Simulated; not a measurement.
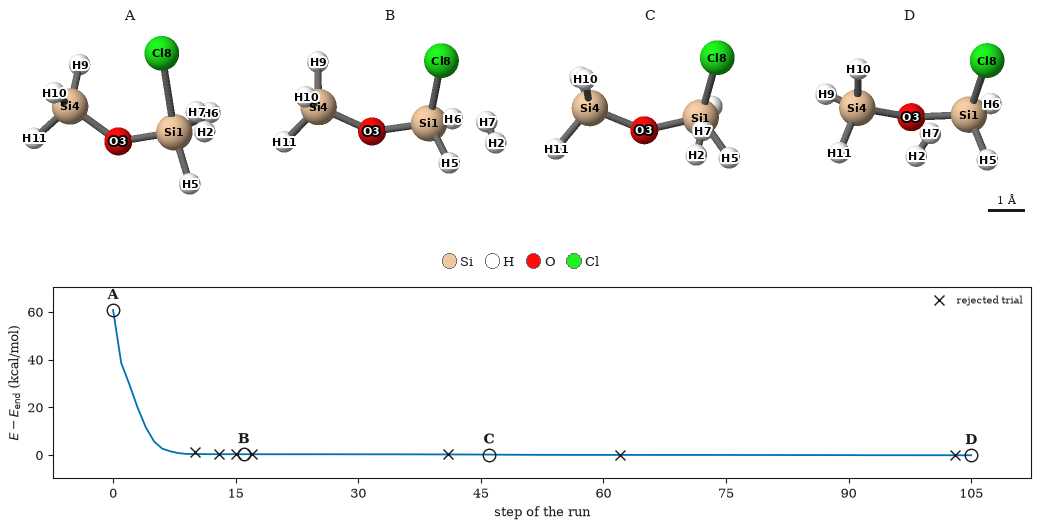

Frames of a relaxation of Si2H7OCl (started from a transition state, displaced along its imaginary mode), marked on the history of the run. A ball-and-stick model, seen at a tilt.

Theory: RKS PBE0-D4/def2-TZVP.

Input
```yaml
crystal:
  periodic: [false, false, false]
  atoms:
    - {symbol: Si, position_ang: [-0.748049, 0.873513, -0.314393]}
    - {symbol: H, position_ang: [0.394217, 2.168310, -1.211348]}
    - {symbol: O, position_ang: [-0.511457, -0.702713, -0.412439]}
    - {symbol: Si, position_ang: [0.337757, -1.819974, 0.484460]}
    - {symbol: H, position_ang: [-1.355324, 1.099959, -1.699271]}
    - {symbol: H, position_ang: [-1.549793, 1.651851, 0.615476]}
    - {symbol: H, position_ang: [0.687687, 2.035517, -0.704214]}
    - {symbol: Cl, position_ang: [1.129284, 1.185980, 1.134683]}
    - {symbol: H, position_ang: [0.121974, -1.603696, 1.927378]}
    - {symbol: H, position_ang: [1.765991, -1.787383, 0.120310]}
    - {symbol: H, position_ang: [-0.272388, -3.101264, 0.059257]}
basis:
  gaussian: {orbitals: def2-TZVP}
hamiltonian: {xc: pbe0, dispersion: d4}
relax: {f_tol: 0.005, max_steps: 200}
```

Launched with:
```bash
dft run in.yaml --threads 4 --pin off --events-out ev --progress --plain --max-ram 9574MiB
```

> What happens along the run?

The energy falls by 60.9 kcal/mol in 98 accepted moves (105 points after the start). The largest force component goes from 8.4 to 0.0046 eV/Å. The line search rejected the trial steps at points 10, 13, 15, 17, 41, 62, 103 of the run, counted from 0. The forces were under the threshold at step 14 (counted from 0), but the run went on from there. H2 moves most after the best rigid fit: 2.17 Å. Largest moves by element: H 2.17 Å, Cl 1.29 Å, O 0.96 Å, Si 0.89 Å. Among the contacts that change: Si1–H2 1.946 → 3.661 Å, Si1–H7 1.888 → 3.415 Å, Si4–Cl8 3.176 → 3.956 Å, Si1–Cl8 2.392 → 2.054 Å. Bond angles that change, for instance: H5–Si1–Cl8 147.2° → 107.3°, O3–Si1–H6 130.5° → 109.1°, H6–Si1–Cl8 88.6° → 107.6°. Among other motions, groups turn about O3–Si4 by about 105°. From step 0 to 16: H2 moves most (1.80 Å), energy −60.4 kcal/mol. From step 16 to 46: H2 moves most (1.46 Å), energy −0.14 kcal/mol. From step 46 to 105: H atoms move most (1.14 Å), energy −0.28 kcal/mol.

Time and hardware: the PBE0-D4/def2-TZVP run behind this (11 atoms in its input) took 9.6 min (wall time) on 4 threads of AMD EPYC. The host was shared, and the program was a development build.
